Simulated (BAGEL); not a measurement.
# A workflow on CH8AlN (Al(NH2Me)H3)

Aim: energy and gradient (B3LYP/def2-SV(P)), then energy and gradient (B3LYP/def2-SVP), then energy and gradient (B3LYP/def2-SVPD), then energy and gradient (B3LYP/def2-TZVP), then energy and gradient (B3LYP/def2-TZVPP) of CH8AlN (Al(NH2Me)H3). 

The calculation is run with BAGEL 1.2.2.

### Step 1. Starting point

The species is CH8AlN (11 atoms), meant as a singlet with charge 0. As SMILES, `[H][Al]([H])([H])<-[NH2]C`. Geometry: a GFN2-xTB relaxation, a rough one for these elements and not checked as a minimum.

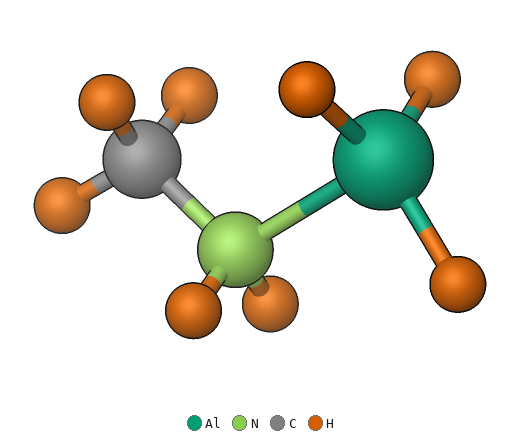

The structure, seen from a chosen angle (aluminium teal, nitrogen green, carbon grey, hydrogen orange).

### Step 2. Energy and forces at B3LYP/def2-SV(P) (density fitting with tzvpp-jkfit, property dipole) (run 1)

File dft.json:

```json
{ "bagel": [

{
  "title": "molecule",
  "basis": "def2-sv_p_.json",
  "df_basis": "tzvpp-jkfit",
  "angstrom": true,
  "geometry": [
    { "atom": "Al", "xyz": [   -0.228910,   -0.372980,   -1.548970 ] },
    { "atom": "N", "xyz": [   -0.260040,   -0.444740,    0.494120 ] },
    { "atom": "C", "xyz": [    0.423760,    0.704220,    1.085500 ] },
    { "atom": "H", "xyz": [    0.174980,   -1.312080,    0.805550 ] },
    { "atom": "H", "xyz": [   -1.229600,   -0.476370,    0.806520 ] },
    { "atom": "H", "xyz": [    0.415960,    0.684390,    2.178010 ] },
    { "atom": "H", "xyz": [    1.452320,    0.716430,    0.729140 ] },
    { "atom": "H", "xyz": [   -0.060530,    1.613900,    0.734530 ] },
    { "atom": "H", "xyz": [    1.327020,   -0.388720,   -1.766180 ] },
    { "atom": "H", "xyz": [   -0.989030,    0.987290,   -1.747500 ] },
    { "atom": "H", "xyz": [   -1.025930,   -1.711340,   -1.770740 ] }
  ]
},
{
  "title": "force",
  "method": [
    {
      "title": "ks",
      "xc_func": "b3lyp"
    }
  ]
}

]}
```

The basis set def2-SV(P) is read from a file made from the Basis Set Exchange's data (not shown).

Command:

```
$ BAGEL_NUM_THREADS=1 BAGEL dft.json > dft.out
```

The program printed:

```text
* using 1 threads per process

  ===============================================================
  ===============================================================

  *** Geometry ***

  { "atom" : "Al", "xyz" : [     -0.432577,     -0.704830,     -2.927129 ] },
  { "atom" : "N", "xyz" : [     -0.491404,     -0.840437,      0.933751 ] },
  { "atom" : "C", "xyz" : [      0.800790,      1.330783,      2.051298 ] },
[... 7 lines of this table left out ...]
  { "atom" : "H", "xyz" : [     -1.938727,     -3.233964,     -3.346214 ] },

[... 14 lines left out ...]
    * Removing 20280 points whose weight is below 1.00e-10
[... 13 lines left out ...]
    * SCF iteration converged.
[... 1 line left out ...]
    * Permanent dipole moment:
[... 50 lines left out ...]
    * METHOD: FORCE                               36.70

  ===============================================================
```

Wall time 38 s (1 thread of Intel Xeon at 2.50GHz (Skylake/Cascade Lake), shared host); peak memory 1 GiB.

### Step 3. Energy and gradient at B3LYP/def2-SVP (density fitting with tzvpp-jkfit, property dipole) (run 2)

File dft.json:

```json
{ "bagel" : [

{
  "title" : "molecule",
  "basis" : "svp",
  "df_basis" : "tzvpp-jkfit",
  "angstrom" : "true",
  "geometry" : [
    { "atom" : "Al", "xyz" : [   -0.228910,   -0.372980,   -1.548970 ] },
    { "atom" : "N", "xyz" : [   -0.260040,   -0.444740,    0.494120 ] },
    { "atom" : "C", "xyz" : [    0.423760,    0.704220,    1.085500 ] },
    { "atom" : "H", "xyz" : [    0.174980,   -1.312080,    0.805550 ] },
    { "atom" : "H", "xyz" : [   -1.229600,   -0.476370,    0.806520 ] },
    { "atom" : "H", "xyz" : [    0.415960,    0.684390,    2.178010 ] },
    { "atom" : "H", "xyz" : [    1.452320,    0.716430,    0.729140 ] },
    { "atom" : "H", "xyz" : [   -0.060530,    1.613900,    0.734530 ] },
    { "atom" : "H", "xyz" : [    1.327020,   -0.388720,   -1.766180 ] },
    { "atom" : "H", "xyz" : [   -0.989030,    0.987290,   -1.747500 ] },
    { "atom" : "H", "xyz" : [   -1.025930,   -1.711340,   -1.770740 ] }
  ]
},
{
  "title" : "force",
  "method" : [
    { "title" : "ks", "xc_func" : "b3lyp" }
  ]
}

]}
```

Command:

```
$ BAGEL_NUM_THREADS=1 BAGEL dft.json > dft.out
```

The program printed:

```text
* using 1 threads per process

  ===============================================================
  ===============================================================

  *** Geometry ***

  { "atom" : "Al", "xyz" : [     -0.432577,     -0.704830,     -2.927129 ] },
  { "atom" : "N", "xyz" : [     -0.491404,     -0.840437,      0.933751 ] },
  { "atom" : "C", "xyz" : [      0.800790,      1.330783,      2.051298 ] },
[... 7 lines of this table left out ...]
  { "atom" : "H", "xyz" : [     -1.938727,     -3.233964,     -3.346214 ] },

[... 14 lines left out ...]
    * Removing 20280 points whose weight is below 1.00e-10
[... 13 lines left out ...]
    * SCF iteration converged.
[... 1 line left out ...]
    * Permanent dipole moment:
[... 50 lines left out ...]
    * METHOD: FORCE                               43.33

  ===============================================================
```

It took 45 s on 1 thread of Intel Xeon at 2.50GHz (Skylake/Cascade Lake), shared host; peak memory 1.3 GiB.

### Step 4. Energy and gradient at B3LYP/def2-SVPD (density fitting with tzvpp-jkfit, property dipole) (run 3)

File calc.json:

```json
{ "bagel" : [

{
  "title" : "molecule",
  "basis" : "def2-svpd.json",
  "df_basis" : "tzvpp-jkfit",
  "angstrom" : "true",
  "geometry" : [
    { "atom" : "Al", "xyz" : [   -0.228910,   -0.372980,   -1.548970 ] },
    { "atom" : "N", "xyz" : [   -0.260040,   -0.444740,    0.494120 ] },
    { "atom" : "C", "xyz" : [    0.423760,    0.704220,    1.085500 ] },
    { "atom" : "H", "xyz" : [    0.174980,   -1.312080,    0.805550 ] },
    { "atom" : "H", "xyz" : [   -1.229600,   -0.476370,    0.806520 ] },
    { "atom" : "H", "xyz" : [    0.415960,    0.684390,    2.178010 ] },
    { "atom" : "H", "xyz" : [    1.452320,    0.716430,    0.729140 ] },
    { "atom" : "H", "xyz" : [   -0.060530,    1.613900,    0.734530 ] },
    { "atom" : "H", "xyz" : [    1.327020,   -0.388720,   -1.766180 ] },
    { "atom" : "H", "xyz" : [   -0.989030,    0.987290,   -1.747500 ] },
    { "atom" : "H", "xyz" : [   -1.025930,   -1.711340,   -1.770740 ] }
  ]
},
{
  "title" : "force",
  "method" : [
    {
      "title" : "ks",
      "xc_func" : "b3lyp"
    }
  ]
}

]}
```

The basis set def2-SVPD is read from a file made from the Basis Set Exchange's data (not shown).

Command:

```
$ BAGEL_NUM_THREADS=1 BAGEL calc.json > calc.out
```

The program printed:

```text
* using 1 threads per process

  ===============================================================
  ===============================================================

  *** Geometry ***

  { "atom" : "Al", "xyz" : [     -0.432577,     -0.704830,     -2.927129 ] },
  { "atom" : "N", "xyz" : [     -0.491404,     -0.840437,      0.933751 ] },
  { "atom" : "C", "xyz" : [      0.800790,      1.330783,      2.051298 ] },
[... 7 lines of this table left out ...]
  { "atom" : "H", "xyz" : [     -1.938727,     -3.233964,     -3.346214 ] },

[... 14 lines left out ...]
    * Removing 20280 points whose weight is below 1.00e-10
[... 13 lines left out ...]
    * SCF iteration converged.
[... 1 line left out ...]
    * Permanent dipole moment:
[... 50 lines left out ...]
    * METHOD: FORCE                               49.94

  ===============================================================
```

Wall time 51 s (1 thread of Intel Xeon at 2.50GHz (Skylake/Cascade Lake), shared host); peak memory 1.8 GiB.

Run 4 isn't shown in full; the table further down has it.

### Step 5. Energy and gradient at B3LYP/def2-TZVPP (density fitting with tzvpp-jkfit, property dipole) (run 5)

File job.json:

```json
{ "bagel" : [

{
  "title" : "molecule",
  "basis" : "tzvpp",
  "df_basis" : "tzvpp-jkfit",
  "angstrom" : "true",
  "geometry" : [
    { "atom" : "Al", "xyz" : [      -0.228910,      -0.372980,      -1.548970 ] },
    { "atom" : "N", "xyz" : [      -0.260040,      -0.444740,       0.494120 ] },
    { "atom" : "C", "xyz" : [       0.423760,       0.704220,       1.085500 ] },
    { "atom" : "H", "xyz" : [       0.174980,      -1.312080,       0.805550 ] },
    { "atom" : "H", "xyz" : [      -1.229600,      -0.476370,       0.806520 ] },
    { "atom" : "H", "xyz" : [       0.415960,       0.684390,       2.178010 ] },
    { "atom" : "H", "xyz" : [       1.452320,       0.716430,       0.729140 ] },
    { "atom" : "H", "xyz" : [      -0.060530,       1.613900,       0.734530 ] },
    { "atom" : "H", "xyz" : [       1.327020,      -0.388720,      -1.766180 ] },
    { "atom" : "H", "xyz" : [      -0.989030,       0.987290,      -1.747500 ] },
    { "atom" : "H", "xyz" : [      -1.025930,      -1.711340,      -1.770740 ] }
  ]
},

{
  "title" : "force",
  "method" : [
    { "title" : "ks", "xc_func" : "b3lyp" }
  ]
}

]}
```

Command:

```
$ BAGEL_NUM_THREADS=1 BAGEL job.json > job.out
```

The program printed:

```text
* using 1 threads per process

  ===============================================================
  ===============================================================

  *** Geometry ***

  { "atom" : "Al", "xyz" : [     -0.432577,     -0.704830,     -2.927129 ] },
  { "atom" : "N", "xyz" : [     -0.491404,     -0.840437,      0.933751 ] },
  { "atom" : "C", "xyz" : [      0.800790,      1.330783,      2.051298 ] },
[... 7 lines of this table left out ...]
  { "atom" : "H", "xyz" : [     -1.938727,     -3.233964,     -3.346214 ] },

[... 14 lines left out ...]
    * Removing 20280 points whose weight is below 1.00e-10
[... 13 lines left out ...]
    * SCF iteration converged.
[... 1 line left out ...]
    * Permanent dipole moment:
[... 50 lines left out ...]
    * METHOD: FORCE                               90.70

  ===============================================================
```

Wall time 93 s (1 thread of Intel Xeon at 2.50GHz (Skylake/Cascade Lake), shared host); peak memory 3 GiB.

### Step 6. The series

| run | level | energy (Eh) | dipole moment (D) | largest force (eV/Å) | wall time |
| --- | --- | --- | --- | --- | --- |
| 1 | B3LYP/def2-SV(P) (density fitting with tzvpp-jkfit, property dipole) | -339.959853 | 5.38 | 0.561 | 38 s |
| 2 | B3LYP/def2-SVP (density fitting with tzvpp-jkfit, property dipole) | -339.979869 | 5.34 | 0.488 | 45 s |
| 3 | B3LYP/def2-SVPD (density fitting with tzvpp-jkfit, property dipole) | -339.990053 | 5.11 | 0.465 | 51 s |
| 4 | B3LYP/def2-TZVP (density fitting with tzvpp-jkfit, property dipole) | -340.179402 | 5.15 | 0.616 | 65 s |
| 5 | B3LYP/def2-TZVPP (density fitting with tzvpp-jkfit, property dipole) | -340.182941 | 5.14 | 0.638 | 93 s |

Convergence of the total energy of singlet CH8AlN with the basis set, against the last point:

| basis set | from the last (mEh) | wall time |
| --- | --- | --- |
| def2-SV(P) | +223.088 | 38 s |
| def2-SVP | +203.072 | 45 s |
| def2-SVPD | +192.888 | 51 s |
| def2-TZVP | +3.539 | 65 s |
| def2-TZVPP | +0.000 | 93 s |

Convergence of the dipole moment of singlet CH8AlN with the basis set, against the last point:

| basis set | from the last (D) | wall time |
| --- | --- | --- |
| def2-SV(P) | +0.2417 | 38 s |
| def2-SVP | +0.1995 | 45 s |
| def2-SVPD | -0.0292 | 51 s |
| def2-TZVP | +0.0119 | 65 s |
| def2-TZVPP | +0.0000 | 93 s |

### Step 7. Outcome

```
                                         quantity          value
            run 5, B3LYP/def2-TZVPP: total energy  -340.18294 Eh
           run 5, B3LYP/def2-TZVPP: dipole moment         5.14 D
run 5, B3LYP/def2-TZVPP: largest force on an atom     0.638 eV/Å
```

**Reading.** For the total energy of singlet CH8AlN to stay within 10 mEh of the last point, def2-TZVP is the first point of the series from which all later ones do (65 s against 93 s). For the dipole moment of singlet CH8AlN to stay within 0.1 D of the last point, def2-SVPD is the first point of the series from which all later ones do (51 s against 93 s). For the dipole moment of singlet CH8AlN to stay within 0.02 D of the last point, def2-TZVP is the first point of the series from which all later ones do (65 s against 93 s). The dipole moment (its size) runs from 5.11 D (B3LYP/def2-SVPD) to 5.38 D (B3LYP/def2-SV(P)). All runs together took 4.9 min, the longest 93 s.
